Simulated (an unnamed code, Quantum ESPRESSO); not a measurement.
# AlPd in the L11 ordering: electron–phonon coupling with Quantum ESPRESSO

What λ does ph.x give for AlPd in the L11 ordering, and how does it hang on the broadening? The first relaxation steps of the session are not shown, so no cell shown is the starting entry, unless a step says so.

Calculated with the unnamed code and Quantum ESPRESSO 7.5; DFT PBE, scalar-relativistic, plane waves, PAW, in the first sound run; inputs show where later runs differ.

The structure was built from a prototype and need not be the compound's stable phase.

## 1. The cell after earlier relaxation steps

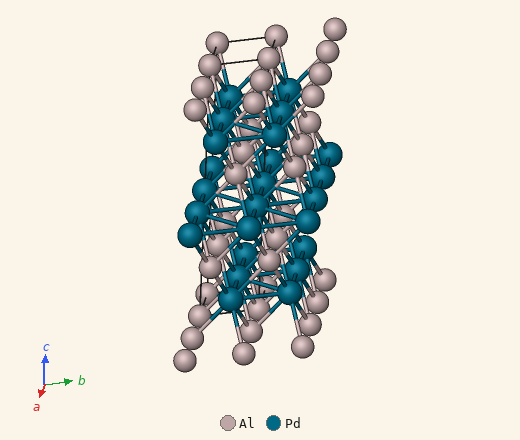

The cell as given, slightly off an axis (aluminium light grey, palladium blue). 3×2×1 cells are drawn. This picture shows the conventional cell, with its axes. Bonds to atoms that aren't drawn are left out. Some periodic images of atoms are drawn too.

## 2. Tight relaxation

Phonons are second derivatives about the minimum, so the remaining forces must be small: the thresholds are tightened. Earlier relaxation steps are not shown.

input.yaml reads:

```yaml
crystal:
  lattice:
    - [3.7242102797, 1.6598532993, 1.6598532993]
    - [1.6598532993, 3.7242102797, 1.6598532993]
    - [1.6598532993, 1.6598532993, 3.7242102797]
  atoms:
    - { symbol: Al, position: [0.0, 0.0, 0.0] }
    - { symbol: Pd, position: [0.5, 0.5, 0.5] }
kpoints:
  mp_grid: { grid: [12, 12, 12] }
hamiltonian:
  xc: pbe
scf:
  occupations: { method: methfessel_paxton, width: 0.2 }
output:
  forces: true
  stress: true
  eigenvalues: true
relax:
  adjacent_minimum: "off"
  f_tol: 0.001
  max_steps: 60
  cell: { stress_tol: 0.01 }
```

On the command line:

```console
$ dft run input.yaml --threads 4 --pin off --max-ram 8192MiB --backend cpu --events-out ev --progress --plain --runs-dir out
```

Numbers of over 12 decimals in the logs are rounded to 6 here.

What it wrote:

```text
[the first part of the log is left out]
  E_hartree    = 1129.792684
  E_xc         = -209.563714
  E_vxc        = -242.148735  (∫ρ·V_xc dr)
  E_paw        = -4217.497241  (= ΣΔE_a)
  E_vpaw       = -333.100011  (= ΣTr[D̂ρ^β])
  E_aug_tail   = 0.000199  (compensation charges beyond the density's cutoff)
  E_ewald      = -2311.396069
  E_smearing   = 0.001397  (= −TS)
  E_closure    = 0.000000  (closes the sum)
  Σ components = -7511.783515   (vs F -7511.783515, Δ=0.00e0)
--- Forces (eV/Å), atoms counted from 1 ---
  atom   1  Al     0.00000000    -0.00000000     0.00000000
  atom   2  Pd     0.00000000     0.00000000    -0.00000000
  max |Σ_I F_I| component: 3.31e-29 eV/Å
--- Stress (GPa, compression-positive) ---
       -0.006009       0.001623       0.001623
        0.001623      -0.006009       0.001623
        0.001623       0.001623      -0.006009
  P = ⅓ Tr σ = -0.0060 GPa (-0.060 kbar)
--- Band table (eV; the first three rows and the last of 189) ---
  k-point 0: bands = ["-70.4140", "-36.3254", "-35.9744", "-35.9744", "4.3778", "9.3899", "11.1942", "11.1942", "11.9816", "11.9816", "13.2778", "18.0942", "25.8902", "25.8902", "27.6408"]
  k-point 1: bands = ["-70.4129", "-36.3240", "-35.9856", "-35.9772", "4.5522", "9.5085", "11.0872", "11.3066", "11.5553", "11.9448", "13.8040", "18.2055", "24.2970", "25.2934", "26.7137"]
  k-point 2: bands = ["-70.4100", "-36.3202", "-36.0162", "-35.9848", "5.0650", "9.7913", "10.7636", "11.0427", "11.6127", "11.8601", "14.6644", "18.5584", "21.7507", "24.4954", "25.6072"]
  k-point 188: bands = ["-70.4139", "-36.3272", "-35.9745", "-35.9745", "6.0852", "7.7688", "10.6094", "11.1801", "11.1801", "12.0721", "12.0721", "23.2594", "25.9836", "25.9836", "27.1857"]
--- Relaxed structure (2 steps of the walk, 2 accepted, 1 SCFs on fresh bases) ---
  F+E_penalty+E_count = -7511.78351474 eV   max|allowed force component| = 1.709e-29 eV/Å   (the final SCF, on the basis selected at the relaxed cell)
  cell:  # Å, volume = 30.0205 Å³
    - [3.724081, 1.659526, 1.659526]
    - [1.659526, 3.724081, 1.659526]
    - [1.659526, 1.659526, 3.724081]
  atoms:
    - { symbol: Al, position: [0, 0, 0] }
    - { symbol: Pd, position: [0.500000, 0.500000, 0.500000] }
```

Wall time 6.7 s (4 threads of Arm Neoverse N1, shared host); peak memory 0.38 GiB.

Little changed from the start: no atom moved by 0.005 Å and no cell edge by 0.1 %.

This step gave:

* pressure: -0.006009 GPa
* volume per atom: 15.01 Å³
* metallic on mesh: yes
* gap on the k-mesh: 0 eV

The largest force is now zero by symmetry and the largest stress component 0.0060 GPa.

## 3. Ground state with pw.x

ph.x needs a tightly converged ground state on the same k mesh; the cell is that of the step before.

This step: DFT PBE, scalar-relativistic, plane waves, GBRV ultrasoft pseudopotentials (Quantum ESPRESSO 7.5).

pw.in reads:

```
&control
   calculation = 'scf'
   prefix = 'x'
   outdir = './tmp'
   pseudo_dir = './pseudo'
   tprnfor = .true.
   tstress = .true.
/
&system
   ibrav = 0
   nat = 2
   ntyp = 2
   ecutwfc = 45.0
   ecutrho = 360.0
   occupations = 'smearing'
   smearing = 'mp'
   degauss = 0.01469973
   nbnd = 19
/
&electrons
   conv_thr = 1.0d-11
   mixing_beta = 0.5
/
ATOMIC_SPECIES
 Al     26.9815  Al.upf
 Pd    106.4200  Pd.upf
CELL_PARAMETERS angstrom
     3.724080794    1.659526414    1.659526414
     1.659526414    3.724080794    1.659526414
     1.659526414    1.659526414    3.724080794
ATOMIC_POSITIONS crystal
 Al     0.000000000   0.000000000   0.000000000
 Pd     0.500000000   0.500000000   0.500000000
K_POINTS automatic
 8 8 8 0 0 0
```

On the command line:

```console
$ OMP_NUM_THREADS=1 mpirun -n 4 pw.x -nk 4 -in pw.in > pw.x.log
```

What it wrote:

```text
Program PWSCF v.7.5

     This program is part of the open-source Quantum ESPRESSO suite
     for quantum simulation of materials; please cite
         "P. Giannozzi et al., J. Phys.:Condens. Matter 21 395502 (2009);
         "P. Giannozzi et al., J. Phys.:Condens. Matter 29 465901 (2017);
         "P. Giannozzi et al., J. Chem. Phys. 152 154105 (2020);
     in publications or presentations arising from this work. More details at

     Message from routine setup:
     using ibrav=0 with symmetry is DISCOURAGED, use correct ibrav instead

     G-vector sticks info
     --------------------
     sticks:   dense  smooth     PW     G-vecs:    dense   smooth      PW
     Sum        1243     615    213                23405     8301    1645

     Using Slab Decomposition

     bravais-lattice index     =            0
     lattice parameter (alat)  =       8.3184  a.u.
     unit-cell volume          =     202.5887 (a.u.)^3
     number of atoms/cell      =            2
     number of atomic types    =            2
     number of electrons       =        19.00
     number of Kohn-Sham states=           19
     kinetic-energy cutoff     =      45.0000  Ry
     charge density cutoff     =     360.0000  Ry
     scf convergence threshold =      1.0E-11
     mixing beta               =       0.5000
     number of iterations used =            8  plain     mixing
     Exchange-correlation=  SLA  PW   PBX  PBC
                           (   1   4   3   4   0   0   0)

     celldm(1)=   8.318409  celldm(2)=   0.000000  celldm(3)=   0.000000
     celldm(4)=   0.000000  celldm(5)=   0.000000  celldm(6)=   0.000000

     crystal axes: (cart. coord. in units of alat)
               a(1) = (   0.846014   0.377001   0.377001 )
               a(2) = (   0.377001   0.846014   0.377001 )
               a(3) = (   0.377001   0.377001   0.846014 )

     reciprocal axes: (cart. coord. in units 2 pi/alat)
               b(1) = (  1.629756 -0.502381 -0.502381 )
               b(2) = ( -0.502381  1.629756 -0.502381 )
               b(3) = ( -0.502381 -0.502381  1.629756 )

     PseudoPot. # 1 for Al read from file:
     ./pseudo/Al.upf
     Pseudo is Ultrasoft + core correction, Zval =  3.0
     Using radial grid of  893 points,  3 beta functions with:
                l(1) =   0
                l(2) =   1
                l(3) =   2
     Q(r) pseudized with  8 coefficients,  rinner =    0.900   0.900   0.900
                                                       0.900   0.900

     PseudoPot. # 2 for Pd read from file:
     ./pseudo/Pd.upf
     Pseudo is Ultrasoft + core correction, Zval = 16.0
     Using radial grid of  887 points,  6 beta functions with:
                l(1) =   0
                l(2) =   0
                l(3) =   1
                l(4) =   1
                l(5) =   2
                l(6) =   2
     Q(r) pseudized with  8 coefficients,  rinner =    1.130   1.130   1.130
                                                       1.130   1.130

     atomic species   valence    mass     pseudopotential
     Al                3.00    26.98150     Al( 1.00)
     Pd               16.00   106.42000     Pd( 1.00)

     12 Sym. Ops., with inversion, found

   Cartesian axes

     site n.     atom                  positions (alat units)
         1        Al     tau(   1) = (   0.0000000   0.0000000   0.0000000  )
         2        Pd     tau(   2) = (   0.8000084   0.8000084   0.8000084  )

     number of k points=    65  Methfessel-Paxton smearing, width (Ry)=  0.0147
                       cart. coord. in units 2pi/alat
        k(    1) = (   0.0000000   0.0000000   0.0000000), wk =   0.0039062
        k(    2) = (  -0.0627976  -0.0627976   0.2037195), wk =   0.0234375
        k(    3) = (  -0.1255953  -0.1255953   0.4074389), wk =   0.0234375
        k(    4) = (  -0.1883929  -0.1883929   0.6111584), wk =   0.0234375
        k(    5) = (   0.2511906   0.2511906  -0.8148779), wk =   0.0117188
        k(    6) = (  -0.1255953   0.1409218   0.1409218), wk =   0.0234375
        k(    7) = (  -0.1883929   0.0781242   0.3446413), wk =   0.0468750
        k(    8) = (  -0.2511906   0.0153265   0.5483608), wk =   0.0468750
        k(    9) = (   0.1883929   0.4549100  -0.8776755), wk =   0.0468750
        k(   10) = (   0.1255953   0.3921124  -0.6739560), wk =   0.0468750
        k(   11) = (   0.0627976   0.3293147  -0.4702366), wk =   0.0468750
        k(   12) = (   0.0000000   0.2665171  -0.2665171), wk =   0.0234375
        k(   13) = (  -0.2511906   0.2818436   0.2818436), wk =   0.0234375
        k(   14) = (  -0.3139882   0.2190460   0.4855631), wk =   0.0468750
        k(   15) = (   0.1255953   0.6586295  -0.9404731), wk =   0.0468750
        k(   16) = (   0.0627976   0.5958319  -0.7367537), wk =   0.0468750
[...]
k(   58) = (   0.7842248  -0.8148779  -0.2818436), wk =   0.0234375
        k(   59) = (   0.7842248  -0.5483608  -0.5483608), wk =   0.0234375
        k(   60) = (   0.2343725   0.2343725   0.2343725), wk =   0.0078125
        k(   61) = (   0.6739560   0.6739560  -1.1916637), wk =   0.0234375
        k(   62) = (   0.6111584   0.6111584  -0.9879442), wk =   0.0234375
        k(   63) = (   1.1135395  -0.7520802  -0.7520802), wk =   0.0234375
        k(   64) = (   1.0507419  -0.8148779  -0.5483608), wk =   0.0234375
        k(   65) = (  -0.3124967  -0.3124967  -0.3124967), wk =   0.0039062

     Dense  grid:    23405 G-vectors     FFT dimensions: (  54,  54,  54)

     Smooth grid:     8301 G-vectors     FFT dimensions: (  36,  36,  36)

     Initial potential from superposition of free atoms

     starting charge      18.4975, renormalised to      19.0000

     negative rho (up, down):  7.694E-02 0.000E+00
     Starting wfcs are   16 randomized atomic wfcs +    3 random wfcs

     Self-consistent Calculation

     iteration #  1     ecut=    45.00 Ry     beta= 0.50
     Davidson diagonalization with overlap
     ethr =  1.00E-02,  avg # of iterations =  5.8

     negative rho (up, down):  7.595E-02 0.000E+00

     total energy              =    -203.33387388 Ry
     estimated scf accuracy    <       4.22452028 Ry

     iteration #  2     ecut=    45.00 Ry     beta= 0.50
     Davidson diagonalization with overlap
     ethr =  1.00E-02,  avg # of iterations =  2.1

     negative rho (up, down):  7.806E-02 0.000E+00

     total energy              =    -205.13886563 Ry
     estimated scf accuracy    <       4.44371703 Ry

     iteration #  3     ecut=    45.00 Ry     beta= 0.50
     Davidson diagonalization with overlap
[...]
28.7610  31.0219  35.3059

          k = 0.2512 0.2512-0.8149 (  1040 PWs)   bands (ev):

   -36.9117 -36.7473 -36.6234   7.9986   8.6514   9.8863  10.1623  10.8539
    12.7063  14.4355  16.9062  20.1449  21.2232  22.7467  24.0194  24.6359
    26.2500  31.1205  36.6433

          k =-0.1256 0.1409 0.1409 (  1020 PWs)   bands (ev):

   -36.9298 -36.6065 -36.5882   4.2344   9.0654  10.3762  10.6908  10.8784
    11.3722  13.3714  18.1901  22.8045  23.8996  25.6331  27.4230  28.8216
    31.0425  31.2462  31.5115

          k =-0.1884 0.0781 0.3446 (  1023 PWs)   bands (ev):

   -36.9246 -36.6453 -36.6012   5.0289   9.4113   9.9072  10.2932  11.1359
    11.4382  13.9943  19.1305  20.5961  21.3284  25.4825  27.3740  27.4319
    28.6512  32.8638  34.2418

          k =-0.2512 0.0153 0.5484 (  1032 PWs)   bands (ev):

   -36.9171 -36.6978 -36.6217   6.4271   9.1755   9.9386  10.2276  10.8258
    12.2060  14.8845  16.9358  20.1595  21.2260  23.6109  24.3278  26.8670
    29.9659  31.4659  33.5787

          k = 0.1884 0.4549-0.8777 (  1032 PWs)   bands (ev):

[...]
26.8832  33.2225  34.5436

          k = 0.1256 0.3921-0.6740 (  1035 PWs)   bands (ev):

[...]
28.4722  33.1376  34.9860

          k = 0.0628 0.3293-0.4702 (  1030 PWs)   bands (ev):

[...]
31.0126  32.5633  33.4867

          k = 0.0000 0.2665-0.2665 (  1028 PWs)   bands (ev):

[...]
28.8219  32.7276  34.6038

          k =-0.2512 0.2818 0.2818 (  1026 PWs)   bands (ev):

[...]
31.0920  32.1577  32.8464

          k =-0.3140 0.2190 0.4856 (  1038 PWs)   bands (ev):

[...]
30.6503  32.1090  34.1145

          k = 0.1256 0.6586-0.9405 (  1037 PWs)   bands (ev):

[...]
30.3058  30.5966  34.2450

          k = 0.0628 0.5958-0.7368 (  1038 PWs)   bands (ev):

[...]
30.0348  32.2837  34.1579

          k = 0.0000 0.5330-0.5330 (  1038 PWs)   bands (ev):

[...]
k =-0.3768 0.4228 0.4228 (  1040 PWs)   bands (ev):

[...]
k = 0.0628 0.8623-1.0033 (  1035 PWs)   bands (ev):

[...]
k = 0.0000 0.7996-0.7996 (  1034 PWs)   bands (ev):

[...]
k = 0.5024-0.5637-0.5637 (  1042 PWs)   bands (ev):

[...]
k = 0.0781 0.0781 0.0781 (  1025 PWs)   bands (ev):

[...]
k = 0.0153 0.0153 0.2818 (  1029 PWs)   bands (ev):

[...]
k =-0.0475-0.0475 0.4856 (  1024 PWs)   bands (ev):

[...]
k = 0.3921 0.3921-0.9405 (  1036 PWs)   bands (ev):

[...]
k = 0.3293 0.3293-0.7368 (  1028 PWs)   bands (ev):

[...]
k = 0.2665 0.2665-0.5330 (  1026 PWs)   bands (ev):

[...]
k = 0.2037 0.2037-0.3293 (  1026 PWs)   bands (ev):

[...]
k =-0.0475 0.2190 0.2190 (  1022 PWs)   bands (ev):

[...]
k =-0.1103 0.1562 0.4228 (  1028 PWs)   bands (ev):

[...]
k = 0.3293 0.5958-1.0033 (  1030 PWs)   bands (ev):

[...]
k = 0.2665 0.5330-0.7996 (  1035 PWs)   bands (ev):

[...]
k =-0.1731 0.3600 0.3600 (  1037 PWs)   bands (ev):

[...]
k = 0.7061-0.6265-0.6265 (  1042 PWs)   bands (ev):

[...]
k = 0.6433-0.6893-0.4228 (  1041 PWs)   bands (ev):

[...]
k = 0.5805-0.7521-0.2190 (  1035 PWs)   bands (ev):

[...]
k = 0.5177-0.8149-0.0153 (  1034 PWs)   bands (ev):

[...]
k = 0.5805-0.4856-0.4856 (  1040 PWs)   bands (ev):

[...]
k = 0.5177-0.5484-0.2818 (  1030 PWs)   bands (ev):

[...]
k = 0.4549-0.3446-0.3446 (  1039 PWs)   bands (ev):

[...]
k = 0.1562 0.1562 0.1562 (  1018 PWs)   bands (ev):

[...]
k = 0.0935 0.0935 0.3600 (  1027 PWs)   bands (ev):

[...]
k = 0.5330 0.5330-1.0661 (  1022 PWs)   bands (ev):

[...]
k = 0.4702 0.4702-0.8623 (  1038 PWs)   bands (ev):

[...]
k = 0.4074 0.4074-0.6586 (  1036 PWs)   bands (ev):

[...]
k = 0.0307 0.2972 0.2972 (  1023 PWs)   bands (ev):

[...]
k = 0.4702 0.7368-1.1289 (  1032 PWs)   bands (ev):

[...]
k = 0.4074 0.6740-0.9251 (  1030 PWs)   bands (ev):

[...]
k = 0.3446 0.6112-0.7214 (  1035 PWs)   bands (ev):

[...]
k = 0.9098-0.6893-0.6893 (  1032 PWs)   bands (ev):

[...]
k = 0.8470-0.7521-0.4856 (  1037 PWs)   bands (ev):

[...]
k = 0.7842-0.8149-0.2818 (  1048 PWs)   bands (ev):

[...]
29.1203  30.6115  31.7913

          k = 0.7842-0.5484-0.5484 (  1037 PWs)   bands (ev):

[...]
29.3914  30.6523  31.3777

          k = 0.2344 0.2344 0.2344 (  1030 PWs)   bands (ev):

[...]
29.8011  30.6861  30.6861

          k = 0.6740 0.6740-1.1917 (  1029 PWs)   bands (ev):

[...]
28.8620  29.8290  30.2002

          k = 0.6112 0.6112-0.9879 (  1026 PWs)   bands (ev):

   -36.9234 -36.6651 -36.6028   6.4182   8.6236  10.2577  10.3090  11.1848
    11.4095  11.5986  18.3842  22.3827  23.2922  25.5691  27.1393  28.1959
    29.0758  30.3690  31.9299

          k = 1.1135-0.7521-0.7521 (  1032 PWs)   bands (ev):

   -36.9314 -36.6065 -36.5882   5.6992   7.6937  10.1379  10.4323  10.8578
    11.4163  11.4534  22.1002  23.5565  23.7178  26.3558  27.7348  28.7532
    28.7988  30.2013  30.4571

          k = 1.0507-0.8149-0.5484 (  1026 PWs)   bands (ev):

   -36.9258 -36.6453 -36.6012   6.2263   8.4174  10.1131  10.2591  11.1814
    11.3711  11.4910  20.1785  20.7205  24.9083  25.9992  27.7097  28.5421
    28.8970  29.0358  31.7076

          k =-0.3125-0.3125-0.3125 (  1036 PWs)   bands (ev):

   -36.9346 -36.5821 -36.5821   5.5095   7.1907  10.0467  10.6153  10.6153
    11.5107  11.5107  22.8692  25.5743  25.5743  26.4757  26.4757  27.7500
    28.9404  30.3742  30.3742

     the Fermi energy is    14.0129 ev

!    total energy              =    -205.51292121 Ry
     estimated scf accuracy    <          1.9E-12 Ry
     smearing contrib. (-TS)   =      -0.00042161 Ry
     internal energy E=F+TS    =    -205.51249960 Ry

     The total energy is F=E-TS. E is the sum of the following terms:
     one-electron contribution =     -91.33882422 Ry
     hartree contribution      =      58.34640323 Ry
     xc contribution           =     -35.72419642 Ry
     ewald contribution        =    -136.79588218 Ry

     convergence has been achieved in  11 iterations

     negative rho (up, down):  7.909E-02 0.000E+00

     Forces acting on atoms (cartesian axes, Ry/au):

     atom    1 type  1   force =     0.00000000    0.00000000   -0.00000000
     atom    2 type  2   force =    -0.00000000   -0.00000000    0.00000000

     Total force =     0.000000     Total SCF correction =     0.000000

     Computing stress (Cartesian axis) and pressure

     negative rho (up, down):  7.909E-02 0.000E+00
          total   stress  (Ry/bohr**3)                   (kbar)     P=        0.90
   0.00000612   0.00002830   0.00002830            0.90        4.16        4.16
   0.00002830   0.00000612   0.00002830            4.16        0.90        4.16
   0.00002830   0.00002830   0.00000612            4.16        4.16        0.90

     Writing all to output data dir ./tmp/x.save/ :
     XML data file, charge density, pseudopotentials, collected wavefunctions

   JOB DONE.
```

Numbers from this step:

```
pressure : 0.09000 GPa
```

With these potentials, mesh and smearing the cell is at 0.090 GPa.

(Part 1 of 6 ends here.)

[Logs are printed without paths, hosts, clocks, repeated set-up lines and the standing remarks that a program may print on its own settings, such as how far it seeks lower states.]

[Hosts, paths, dates, database ids (printed as entryN), source tags and the programs' standing remarks are cut or masked in the printed files.]
